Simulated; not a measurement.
**C2H8BFN2: molecular dynamics**

Purpose: to follow the molecule's vibrations and see whether its bonds hold. The start is relaxed first. Runs: 92 steps of 1 fs at constant energy, with velocities drawn for 400 K; 116 steps of 0.25 fs under a Nosé-Hoover thermostat at 400 K; 40 steps of 2.5 fs under a Nosé-Hoover thermostat at 500 K. SMILES of the start: BCC(N)(N)F.

Method: RKS r2SCANh-D4/STO-3G.

## Step 1: The starting structure

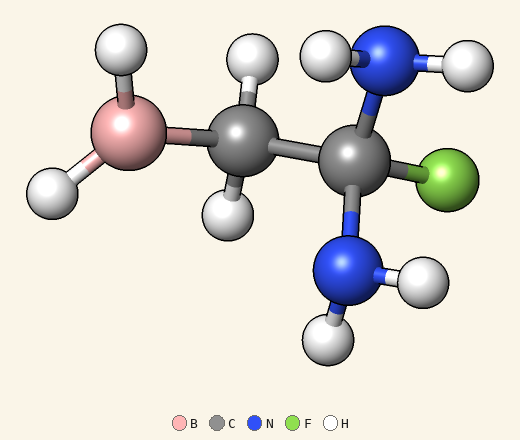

Start, viewed from a chosen angle; boron pink, carbon grey, nitrogen blue, fluorine green, hydrogen white.

Coordinates:

```xyz
14

B    -1.5203   -0.5552    0.9979
C    -0.9033   -0.5652   -0.4662
C     0.4356    0.1457   -0.5621
N     1.4793   -0.4096    0.4255
N     0.3123    1.5778   -0.3447
F     0.9733   -0.0386   -1.8268
H    -1.8488    0.5268    1.4697
H    -1.7609   -1.4956    1.5604
H    -1.5966   -0.0799   -1.1485
H    -0.7758   -1.6279   -0.7275
H     1.5463   -1.4291    0.2194
H     2.3507    0.0581    0.3243
H     1.1563    2.0866   -0.6031
H     0.1391    1.7769    0.7105
```

## Step 2: Relaxing the start

input.yaml reads:

```yaml
crystal:
  periodic: [false, false, false]
  atoms:
    - { symbol: B, position_ang: [-1.5203, -0.5552, 0.9979] }
    - { symbol: C, position_ang: [-0.9033, -0.5652, -0.4662] }
    - { symbol: C, position_ang: [0.4356, 0.1457, -0.5621] }
    - { symbol: "N", position_ang: [1.4793, -0.4096, 0.4255] }
    - { symbol: "N", position_ang: [0.3123, 1.5778, -0.3447] }
    - { symbol: F, position_ang: [0.9733, -0.0386, -1.8268] }
    - { symbol: H, position_ang: [-1.8488, 0.5268, 1.4697] }
    - { symbol: H, position_ang: [-1.7609, -1.4956, 1.5604] }
    - { symbol: H, position_ang: [-1.5966, -0.0799, -1.1485] }
    - { symbol: H, position_ang: [-0.7758, -1.6279, -0.7275] }
    - { symbol: H, position_ang: [1.5463, -1.4291, 0.2194] }
    - { symbol: H, position_ang: [2.3507, 0.0581, 0.3243] }
    - { symbol: H, position_ang: [1.1563, 2.0866, -0.6031] }
    - { symbol: H, position_ang: [0.1391, 1.7769, 0.7105] }
basis:
  gaussian: { orbitals: STO-3G }
hamiltonian:
  xc: r2scanh
  dispersion: d4
relax:
  f_tol: 0.02
  max_steps: 40
```

Started as:

```
dft run input.yaml --threads 1 --pin off --max-ram 2048MiB --backend cpu --events-out ev --progress --plain --runs-dir out
```

Output (excerpt; [...] marks lines left out):

```text
Warning: RAYON_NUM_THREADS=1 ignored (pool sized by the plan → 1); use --threads N
[...]
Functional definition: r2SCANh
[...]
590 factors; integrals over basis functions are off by at most 1.4e-5 eV
[...]
mean field -8458.92763587 eV, -310.8598569510 hartree, gradient 6.0e-6 eV, S^2 0.000000; 0 other end points of the search recorded, 0 dependent functions left out
[...]
reference -8458.92764181 eV, -310.8598571695 hartree; 24, 24 occupied and 14, 14 virtual orbitals, 590 factors
relax step   1: F+E_penalty+E_count = -8459.00027879 eV  Δ(F+E_penalty+E_count) = +0.000e0 eV  max|allowed force component| = 4.735e0 eV/Å  Δτ_max = 0.0000 Å  (23 SCF iters, accepted)
[...]
relax step   4: F+E_penalty+E_count = -8459.81145531 eV  Δ(F+E_penalty+E_count) = -9.435e-2 eV  max|allowed force component| = 4.165e-1 eV/Å  Δτ_max = 0.1452 Å  (26 SCF iters, accepted)
[...]
relax step   7: F+E_penalty+E_count = -8460.78464485 eV  Δ(F+E_penalty+E_count) = -4.543e-1 eV  max|allowed force component| = 1.706e0 eV/Å  Δτ_max = 0.1995 Å  (25 SCF iters, accepted)
[...]
relax step  10: F+E_penalty+E_count = -8461.34448432 eV  Δ(F+E_penalty+E_count) = -1.805e-2 eV  max|allowed force component| = 5.077e-1 eV/Å  Δτ_max = 0.1987 Å  (24 SCF iters, accepted)
[...]
relax step  13: F+E_penalty+E_count = -8461.37685380 eV  Δ(F+E_penalty+E_count) = -7.656e-4 eV  max|allowed force component| = 2.265e-2 eV/Å  Δτ_max = 0.0112 Å  (27 SCF iters, accepted)
[...]
reference -8461.30329851 eV, -310.9471609429 hartree; 24, 24 occupied and 14, 14 virtual orbitals, 599 factors
Total energy: -8461.37696090 eV, -310.9498679857 hartree
Atom 0 at    -0.737333    -0.667545     1.004823 Å, force    -0.005561     0.010078     0.002505 eV/Å
Atom 1 at    -1.052167    -0.460880    -0.584538 Å, force    -0.000378    -0.006021     0.000625 eV/Å
Atom 2 at     0.365064     0.168272    -0.777621 Å, force     0.014296     0.001141    -0.000475 eV/Å
Atom 3 at     0.863351    -0.472383     0.625943 Å, force     0.004991    -0.000938    -0.017304 eV/Å
Atom 4 at     0.360438     1.644359    -0.749678 Å, force    -0.005115     0.005465     0.010636 eV/Å
Atom 5 at     1.197793    -0.279095    -1.778735 Å, force    -0.002852     0.000795     0.009689 eV/Å
Atom 6 at    -1.034330     0.248630     1.674541 Å, force     0.002896    -0.002520    -0.003173 eV/Å
Atom 7 at    -0.920403    -1.718254     1.485584 Å, force     0.002488    -0.003056    -0.001153 eV/Å
Atom 8 at    -1.841747     0.225499    -0.909854 Å, force    -0.004868     0.002033     0.001255 eV/Å
Atom 9 at    -1.117093    -1.382624    -1.176844 Å, force    -0.003447    -0.001961    -0.000189 eV/Å
Atom 10 at     1.378814    -1.369865     0.443303 Å, force    -0.003416     0.005835     0.001007 eV/Å
Atom 11 at     1.496114     0.133169     1.208051 Å, force    -0.000836    -0.001410     0.007063 eV/Å
Atom 12 at     1.316509     1.980990    -0.465357 Å, force    -0.003525    -0.006052    -0.001987 eV/Å
Atom 13 at    -0.287809     1.920528     0.029183 Å, force     0.005326    -0.003389    -0.008500 eV/Å
Dipole moment:     0.886197     0.185069     0.053003 e Å
```

Wall time 68 s (1 thread of Arm Neoverse V2, shared host); peak memory 0.17 GiB.

Step by step:

```
step  energy from step 1 (eV)  largest force component (eV/Å)
   1                   0.0000                          4.7353
   2                  -0.5826                          1.2831
   3                  -0.7168                          0.9255
   4                  -0.8112                          0.4165
   5                  -0.9894                          0.7217
   6                  -1.3301                          1.4003
   7                  -1.7844                          1.7064
   8                  -2.1375                          1.4766
   9                  -2.3262                          0.4594
  10                  -2.3442                          0.5077
  11                  -2.3737                          0.1773
  12                  -2.3758                          0.0861
  13                  -2.3766                          0.0226
  14                  -2.3767                          0.0173
```

Step 1 is the start.

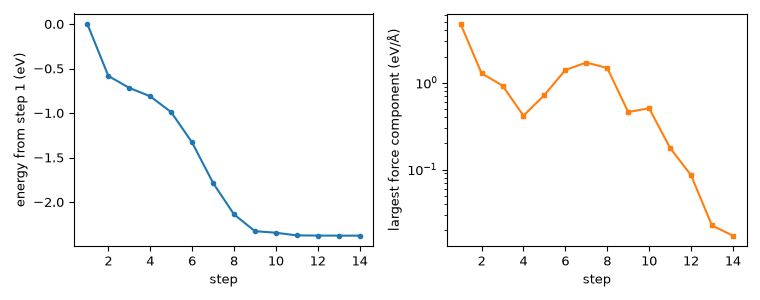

How energy and force went from step to step.

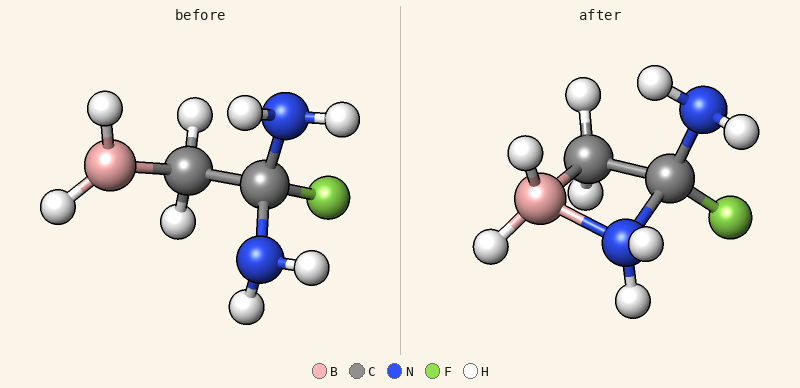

The structure before (left) and after (right), drawn at the same scale.

After: Bond lengths: B1–C2 1.633 Å, C2–C3 1.563 Å, B1–N4 1.656 Å, C3–N4 1.621 Å, C3–N5 1.476 Å, C3–F6 1.377 Å, B1–H7 1.173 Å, B1–H8 1.170 Å, C2–H9 1.096 Å, C2–H10 1.098 Å, N4–H11 1.051 Å, N4–H12 1.052 Å, N5–H13 1.053 Å, N5–H14 1.050 Å. Angles (14 of 27 angles, heavy atoms first): B1–C2–C3 89.8°, C2–B1–N4 87.1°, C2–C3–N4 90.7°, C2–C3–N5 113.4°, C2–C3–F6 120.5°, N4–C3–N5 112.3°, N4–C3–F6 108.4°, N5–C3–F6 109.9°, B1–N4–C3 87.0°, B1–C2–H9 120.5°, B1–C2–H10 115.5°, C3–C2–H9 111.4°, C3–C2–H10 109.0°, C2–B1–H7 114.1°.

Pairs that crossed the distance rule for bonds on the way: came closer B1–N4.

## Step 3: Run 1

92 steps of 1 fs at constant energy, with velocities drawn for 400 K, from the relaxed start.

input.yaml reads:

```yaml
crystal:
  periodic: [false, false, false]
  atoms:
    - { symbol: B, position_ang: [-0.737333, -0.667545, 1.004823] }
    - { symbol: C, position_ang: [-1.052167, -0.46088, -0.584538] }
    - { symbol: C, position_ang: [0.365064, 0.168272, -0.777621] }
    - { symbol: "N", position_ang: [0.863351, -0.472383, 0.625943] }
    - { symbol: "N", position_ang: [0.360438, 1.644359, -0.749678] }
    - { symbol: F, position_ang: [1.197793, -0.279095, -1.778735] }
    - { symbol: H, position_ang: [-1.03433, 0.24863, 1.674541] }
    - { symbol: H, position_ang: [-0.920403, -1.718254, 1.485584] }
    - { symbol: H, position_ang: [-1.841747, 0.225499, -0.909854] }
    - { symbol: H, position_ang: [-1.117093, -1.382624, -1.176844] }
    - { symbol: H, position_ang: [1.378814, -1.369865, 0.443303] }
    - { symbol: H, position_ang: [1.496114, 0.133169, 1.208051] }
    - { symbol: H, position_ang: [1.316509, 1.98099, -0.465357] }
    - { symbol: H, position_ang: [-0.287809, 1.920528, 0.029183] }
basis:
  gaussian: { orbitals: STO-3G }
hamiltonian:
  xc: r2scanh
  dispersion: d4
md:
  timestep: 1.0
  n_steps: 92
  ensemble: nve
  temperature: 400.0
  initial_velocities: maxwell_boltzmann
  seed: 567294
```

Started as:

```
dft run input.yaml --threads 1 --pin off --max-ram 2048MiB --backend cpu --events-out ev --progress --plain --runs-dir out
```

Output (excerpt; [...] marks lines left out):

```text
Warning: RAYON_NUM_THREADS=1 ignored (pool sized by the plan → 1); use --threads N
[...]
[... 1 set-up line as earlier in the session ...]
[...]
595 factors; integrals over basis functions are off by at most 3.3e-5 eV
[...]
mean field -8461.30321252 eV, -310.9471577829 hartree, gradient 4.7e-5 eV, S^2 0.000000; 0 other end points of the search recorded, 0 dependent functions left out
[...]
reference -8461.30321816 eV, -310.9471579900 hartree; 24, 24 occupied and 14, 14 virtual orbitals, 595 factors
md step     0: t =     0.00 fs  T =   400.0 K  F+E_penalty+E_count = -8461.37687491 eV  E_kin = 0.620448 eV  conserved = -8460.75642692 eV  (21 SCF iters)
[...]
md step    11: t =    11.00 fs  T =   175.3 K  F+E_penalty+E_count = -8461.00959833 eV  E_kin = 0.271909 eV  conserved = -8460.73768950 eV  (27 SCF iters, 3 dispersion substeps)
[...]
md step    22: t =    22.00 fs  T =   258.1 K  F+E_penalty+E_count = -8461.15131769 eV  E_kin = 0.400273 eV  conserved = -8460.75104485 eV  (26 SCF iters, 3 dispersion substeps)
[...]
md step    33: t =    33.00 fs  T =   167.6 K  F+E_penalty+E_count = -8461.00045581 eV  E_kin = 0.260021 eV  conserved = -8460.74043443 eV  (23 SCF iters, 3 dispersion substeps)
[...]
md step    43: t =    43.00 fs  T =   214.7 K  F+E_penalty+E_count = -8461.08306068 eV  E_kin = 0.332990 eV  conserved = -8460.75007087 eV  (26 SCF iters, 3 dispersion substeps)
md step    44: t =    44.00 fs  T =   187.4 K  F+E_penalty+E_count = -8461.03641556 eV  E_kin = 0.290743 eV  conserved = -8460.74567275 eV  (26 SCF iters, 3 dispersion substeps)
```

## Step 4: More of the same log: dynamics from the start

The log, continued (excerpt; [...] marks lines left out):

```text
md step    45: t =    45.00 fs  T =   142.0 K  F+E_penalty+E_count = -8460.95643560 eV  E_kin = 0.220220 eV  conserved = -8460.73621567 eV  (26 SCF iters, 3 dispersion substeps)
[...]
md step    57: t =    57.00 fs  T =   164.5 K  F+E_penalty+E_count = -8461.00050850 eV  E_kin = 0.255154 eV  conserved = -8460.74535477 eV  (26 SCF iters, 3 dispersion substeps)
[...]
md step    69: t =    69.00 fs  T =   254.9 K  F+E_penalty+E_count = -8461.14712480 eV  E_kin = 0.395443 eV  conserved = -8460.75168184 eV  (26 SCF iters, 3 dispersion substeps)
[...]
md step    81: t =    81.00 fs  T =   141.7 K  F+E_penalty+E_count = -8460.96150927 eV  E_kin = 0.219804 eV  conserved = -8460.74170560 eV  (27 SCF iters, 3 dispersion substeps)
[...]
Atom 4 at     0.441362     1.698334    -0.882835 Å, force     3.197255    -0.913513    -1.237000 eV/Å
Atom 5 at     1.110664    -0.372731    -1.729748 Å, force     0.348778     0.055673     0.302878 eV/Å
Atom 6 at    -1.224682    -0.535361     1.857693 Å, force     0.099314     0.220699    -0.110026 eV/Å
Atom 7 at    -0.545266    -2.132756     0.864865 Å, force    -0.270893     0.946204     0.259112 eV/Å
Atom 8 at    -1.886731     0.401619    -0.556713 Å, force     0.894591    -0.374621    -0.515761 eV/Å
Atom 9 at    -1.236285    -1.152125    -1.256999 Å, force    -0.233228     0.203227    -0.505251 eV/Å
Atom 10 at     1.580818    -1.071614     0.638406 Å, force     0.672409    -0.390554    -0.016206 eV/Å
Atom 11 at     1.210804     0.407275     1.401756 Å, force    -0.061503    -0.345594    -0.483749 eV/Å
Atom 12 at     1.467451     1.932879    -0.628980 Å, force    -1.221524     0.178983    -0.405698 eV/Å
Atom 13 at    -0.118669     2.132385    -0.163353 Å, force    -1.331592     0.722900     1.679444 eV/Å
Dipole moment:     0.858699     0.491187     0.155823 e Å
```

Wall time 6.8 min (1 thread of Arm Neoverse V2, shared host); peak memory 0.13 GiB.

## Step 5: The trajectory

The trajectory, every 5 steps (energies from step 0):

```
time (fs)  T (K)  potential energy change (meV/atom)  total energy change (meV/atom)
      0.0    400                                 0.0                            0.00
      5.0    222                                20.3                            0.63
     10.0    188                                24.4                            0.86
     15.0    181                                25.6                            1.34
     20.0    182                                25.6                            1.45
     25.0    238                                18.9                            0.87
     30.0    220                                20.4                            0.48
     35.0    209                                21.8                            0.66
     40.0    191                                24.3                            1.13
     45.0    142                                30.0                            1.44
     50.0    201                                23.3                            1.27
     55.0    202                                23.0                            1.05
     60.0    155                                27.8                            0.58
     65.0    255                                16.3                            0.24
     70.0    222                                20.5                            0.78
     75.0    196                                23.7                            1.09
     80.0    125                                31.9                            1.39
     85.0    167                                26.8                            1.03
     90.0    215                                21.2                            0.70
     92.0    170                                26.4                            0.94
```

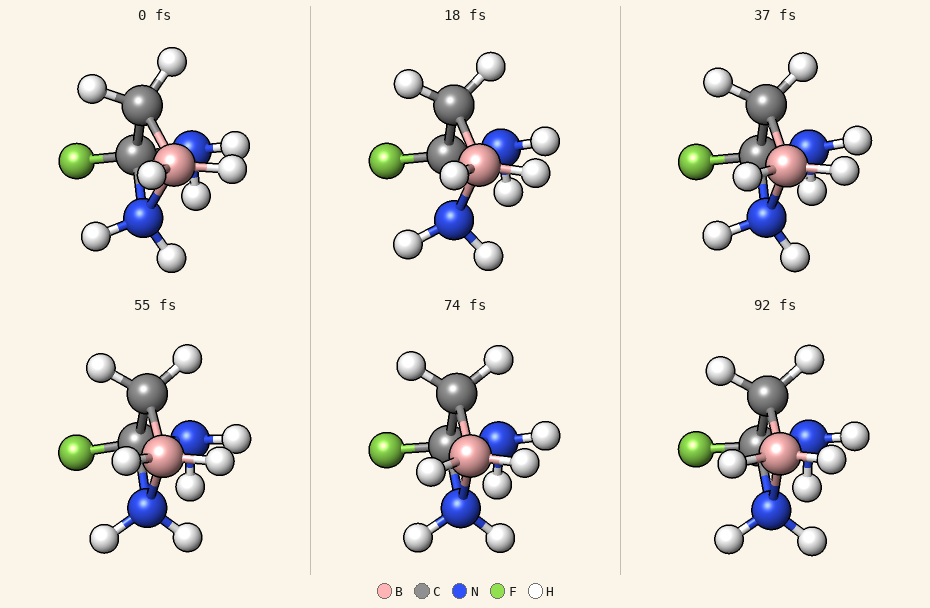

Six frames of the run, seen from a free direction. Sticks join atoms within a bonding distance in each frame.

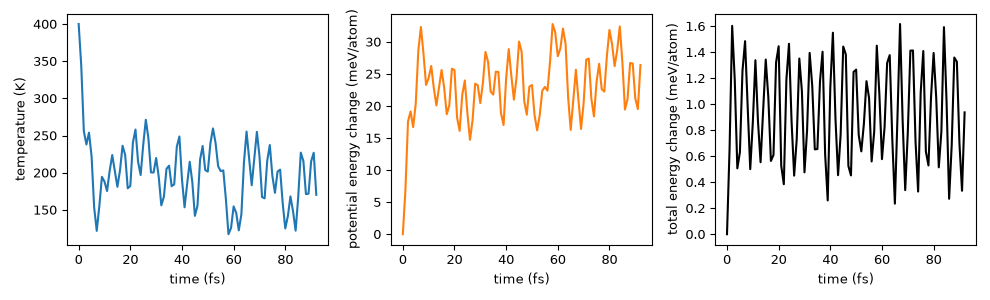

Time series of the run, each on its own scale.

## Step 6: Positions and forces

Extended XYZ, with forces in eV/Å:

```xyz
14
time_fs=13.0 T=224 dE=0.2812
B    -0.715   -0.749    1.010   -0.389    1.883   -0.302
C    -1.075   -0.417   -0.606    0.548   -1.131    0.550
C     0.355    0.189   -0.773    0.845   -0.156   -0.167
N     0.886   -0.505    0.683   -0.752    0.951   -1.007
N     0.359    1.691   -0.814    0.138   -0.560    0.762
F     1.189   -0.299   -1.772   -0.413    0.284    0.633
H    -0.972    0.190    1.750    0.048   -1.040   -0.821
H    -0.926   -1.786    1.460   -0.101   -0.647    0.099
H    -1.828    0.352   -0.850    0.047   -0.459   -0.048
H    -1.158   -1.326   -1.285   -0.098    1.267    0.829
H     1.542   -1.315    0.522   -0.146    0.166    0.033
H     1.335    0.186    1.335    0.357   -0.237   -0.142
H     1.298    2.054   -0.485    0.053   -0.263   -0.242
H    -0.285    1.979   -0.027   -0.138   -0.058   -0.177
14
time_fs=26.0 T=271 dE=0.2061
B    -0.724   -0.796    0.948   -0.371    0.440    2.196
C    -1.041   -0.401   -0.533   -0.782    1.126   -1.309
C     0.387    0.208   -0.763   -1.441   -0.064    0.843
N     0.861   -0.444    0.656    0.478   -0.202    0.085
N     0.375    1.657   -0.831    0.490    1.004    0.405
F     1.168   -0.308   -1.738    0.872   -0.432   -0.804
H    -1.152    0.001    1.756    0.584   -0.800   -0.599
H    -0.855   -1.924    1.240    0.160    0.066    0.159
H    -1.827    0.346   -0.713    0.197    0.092    0.011
H    -1.229   -1.192   -1.235    0.075   -0.866   -0.646
H     1.450   -1.293    0.464   -0.029   -0.034   -0.087
H     1.443    0.154    1.294   -0.106    0.220    0.065
H     1.334    2.060   -0.608   -0.640   -0.193   -0.043
H    -0.325    2.050   -0.141    0.515   -0.358   -0.276
14
time_fs=39.0 T=249 dE=0.2384
B    -0.725   -0.857    1.000    0.520   -0.961   -1.117
C    -1.080   -0.364   -0.578    0.055   -1.444    1.080
C     0.341    0.209   -0.726    1.230    0.156   -1.837
N     0.858   -0.390    0.635    0.158   -0.532    0.651
N     0.406    1.667   -0.841    0.123   -0.200   -0.528
F     1.183   -0.334   -1.729   -0.728    0.331    0.811
H    -1.143   -0.242    1.892   -0.091    0.358    0.085
H    -0.644   -2.048    1.192   -0.351    1.041   -0.195
H    -1.831    0.396   -0.759   -0.394    0.381   -0.042
H    -1.219   -1.187   -1.306   -0.003    0.325    0.302
H     1.434   -1.234    0.388    0.069   -0.012    0.074
H     1.487    0.220    1.225   -0.311    0.085   -0.040
H     1.368    2.016   -0.631    0.141    0.031    0.165
H    -0.247    2.069   -0.154   -0.419    0.442    0.592
14
time_fs=53.0 T=240 dE=0.2599
B    -0.685   -0.890    0.954   -0.063   -0.533   -0.733
C    -1.127   -0.394   -0.538    0.708    1.127   -0.737
C     0.336    0.218   -0.797   -0.542   -0.259    1.546
N     0.858   -0.388    0.651   -0.293   -0.352   -0.665
N     0.440    1.718   -0.860   -2.012   -0.026    1.668
F     1.174   -0.351   -1.698    0.217   -0.176   -1.005
H    -1.090   -0.256    1.815   -0.276    0.460    0.726
H    -0.734   -2.053    1.113    0.217    0.155    0.110
H    -1.860    0.442   -0.669    0.323   -0.863    0.098
H    -1.299   -1.182   -1.291   -0.186    0.234    0.112
H     1.611   -1.125    0.510   -0.365    0.467    0.130
H     1.234    0.362    1.266    0.395    0.170    0.429
H     1.410    1.948   -0.552    0.715    0.223    0.101
H    -0.181    2.058   -0.005    1.162   -0.627   -1.780
14
time_fs=66.0 T=219 dE=0.2931
B    -0.677   -0.923    0.910   -0.139    1.418    0.838
C    -1.095   -0.375   -0.546    0.116   -0.437    0.401
C     0.332    0.220   -0.757    0.416    0.229   -0.400
N     0.841   -0.356    0.660   -0.089    0.777    0.712
N     0.447    1.700   -0.847    2.148   -0.889   -1.533
F     1.158   -0.367   -1.719   -0.611    0.436    0.501
H    -1.087   -0.249    1.798   -0.010   -0.415   -0.279
H    -0.658   -2.032    1.125   -0.036   -1.393    0.127
H    -1.893    0.344   -0.520   -0.315    1.000   -0.299
H    -1.352   -1.108   -1.293    0.128   -0.528   -0.680
H     1.652   -1.001    0.570    0.362   -0.422   -0.071
H     1.097    0.388    1.372    0.179   -0.329   -0.618
H     1.458    1.952   -0.605   -0.674   -0.160   -0.330
H    -0.098    2.116   -0.107   -1.475    0.714    1.633
14
time_fs=79.0 T=159 dE=0.3890
B    -0.689   -0.969    0.950   -0.720    1.730   -0.407
C    -1.083   -0.358   -0.578    0.262   -0.253   -0.173
C     0.356    0.224   -0.738    0.108   -0.300   -0.324
N     0.845   -0.316    0.696    0.628   -1.418   -0.289
N     0.468    1.667   -0.856   -3.023    1.084    1.086
F     1.111   -0.361   -1.721    0.648   -0.319   -0.163
H    -1.226   -0.441    1.889    0.532   -0.320   -0.720
H    -0.563   -2.115    1.029    0.048   -0.488   -0.018
H    -1.755    0.501   -0.743   -0.365   -0.349    0.546
H    -1.249   -1.049   -1.446    0.061    0.261    0.942
H     1.617   -1.043    0.587   -0.555    0.322   -0.038
H     1.295    0.443    1.249   -0.182    0.432    0.602
H     1.425    2.025   -0.729    0.862    0.201    0.446
H    -0.213    2.098   -0.109    1.696   -0.583   -1.490
14
time_fs=92.0 T=170 dE=0.3695
B    -0.705   -0.935    0.886    1.017   -1.902    1.048
C    -1.059   -0.349   -0.542   -1.347    0.440    0.020
C     0.367    0.224   -0.739   -0.813    0.369   -0.015
N     0.862   -0.333    0.724   -0.951    0.789   -0.021
N     0.441    1.698   -0.883    3.197   -0.913   -1.237
F     1.111   -0.373   -1.730    0.349    0.056    0.303
H    -1.225   -0.535    1.858    0.099    0.221   -0.110
H    -0.545   -2.133    0.865   -0.271    0.946    0.259
H    -1.887    0.402   -0.557    0.895   -0.375   -0.516
H    -1.236   -1.152   -1.257   -0.233    0.203   -0.505
H     1.581   -1.072    0.638    0.672   -0.391   -0.016
H     1.211    0.407    1.402   -0.061   -0.346   -0.484
H     1.468    1.933   -0.629   -1.222    0.179   -0.406
H    -0.119    2.132   -0.163   -1.332    0.723    1.679
```

Reading of run 1. The temperature starts at 400 K and averages 189 K in the second half, where it ranges from 117 to 260 K. About half is expected from a start at a minimum: kinetic energy passes into potential energy until both shares match. The total energy strays from its start by at most 1.62 meV/atom, 7.3 % of the mean kinetic energy, which is poor: the step of 1 fs is too long for the fastest motion. No bond forms or breaks.

## Step 7: Run 2

116 steps of 0.25 fs under a Nosé-Hoover thermostat at 400 K, from the relaxed start.

input.yaml, as its differences from that of step 3:

```diff
@@ -23,7 +23,8 @@
 md:
-  timestep: 1.0
-  n_steps: 92
-  ensemble: nve
+  timestep: 0.25
+  n_steps: 116
+  ensemble: nvt_nose_hoover
   temperature: 400.0
   initial_velocities: maxwell_boltzmann
-  seed: 567294
+  seed: 581154
+  nose_hoover: { tau: 300.0, chain_length: 1 }
```

Started as:

```
dft run input.yaml --threads 1 --pin off --max-ram 2048MiB --backend cpu --events-out ev --progress --plain --runs-dir out
```

Output (excerpt; [...] marks lines left out):

```text
Warning: RAYON_NUM_THREADS=1 ignored (pool sized by the plan → 1); use --threads N
[...]
[... 1 set-up line as earlier in the session ...]
[...]
595 factors; integrals over basis functions are off by at most 3.3e-5 eV
[...]
mean field -8461.30321252 eV, -310.9471577829 hartree, gradient 4.7e-5 eV, S^2 0.000000; 0 other end points of the search recorded, 0 dependent functions left out
[...]
reference -8461.30321816 eV, -310.9471579900 hartree; 24, 24 occupied and 14, 14 virtual orbitals, 595 factors
md step     0: t =     0.00 fs  T =   400.0 K  F+E_penalty+E_count = -8461.37687491 eV  E_kin = 0.620448 eV  conserved = -8460.75642692 eV  (21 SCF iters)
[...]
md step    14: t =     3.50 fs  T =   225.8 K  F+E_penalty+E_count = -8461.10586392 eV  E_kin = 0.350229 eV  conserved = -8460.75564363 eV  (20 SCF iters)
[...]
md step    28: t =     7.00 fs  T =    91.3 K  F+E_penalty+E_count = -8460.89678132 eV  E_kin = 0.141550 eV  conserved = -8460.75527691 eV  (20 SCF iters)
[...]
md step    42: t =    10.50 fs  T =   201.2 K  F+E_penalty+E_count = -8461.06784613 eV  E_kin = 0.312053 eV  conserved = -8460.75590482 eV  (20 SCF iters)
[...]
md step    55: t =    13.75 fs  T =   193.9 K  F+E_penalty+E_count = -8461.05615827 eV  E_kin = 0.300811 eV  conserved = -8460.75559182 eV  (21 SCF iters)
md step    56: t =    14.00 fs  T =   198.2 K  F+E_penalty+E_count = -8461.06284628 eV  E_kin = 0.307459 eV  conserved = -8460.75564373 eV  (21 SCF iters)
```

(Part 1 of 2 ends here.)
